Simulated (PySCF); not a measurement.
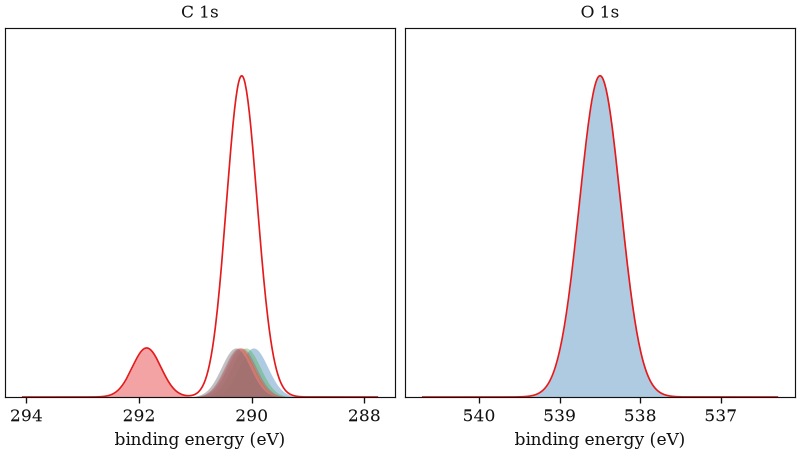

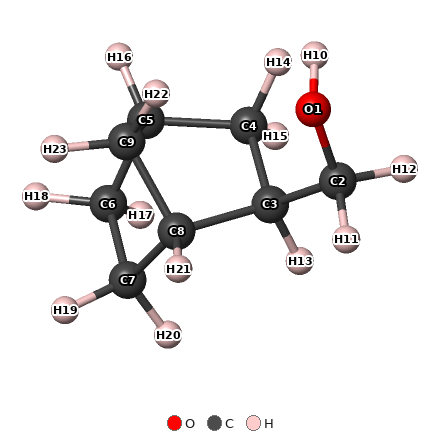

Simulated XPS of C₈H₁₄O, SMILES OC[C@@H]1C[C@H]2CC[C@@H]1C2. Vertical core-electron binding energies by ΔSCF (SCAN, pcX-2 on the ionised atom, pcseg-1 elsewhere, spin-free X2C; PySCF 2.14.0, at a PBE0-D3(BJ)/def2-SVP geometry (no frequency check)), gas phase, against the vacuum level. One atom of each kind was ionised; within a panel, areas follow the number of like atoms, each panel is scaled alone, Gaussians of 0.6 eV full width. Only the regions named are shown. Lines closer than the width merge in the curve.

Question: Assign the components.

Answer:
```tsv
level	atoms	binding energy (eV)
C 1s	C2	291.9
C 1s	C4	290.3
C 1s	C5	290.2
C 1s	C3	290.2
C 1s	C6	290.2
C 1s	C7	290.2
C 1s	C8	290.1
C 1s	C9	290.0
O 1s	O1	538.5
```

Question: How large is the chemical shift across the C 1s region?

Answer: 1.9 eV, from C9 at 290.0 eV to C2 at 291.9 eV.

Caveats: one conformer of a flexible molecule.

Time and hardware: the PySCF run behind this (23 atoms in its input) took 2.7 min of wall time on one thread of Arm Neoverse V2, with a peak memory of 0.95 GiB. The host was shared with other jobs.
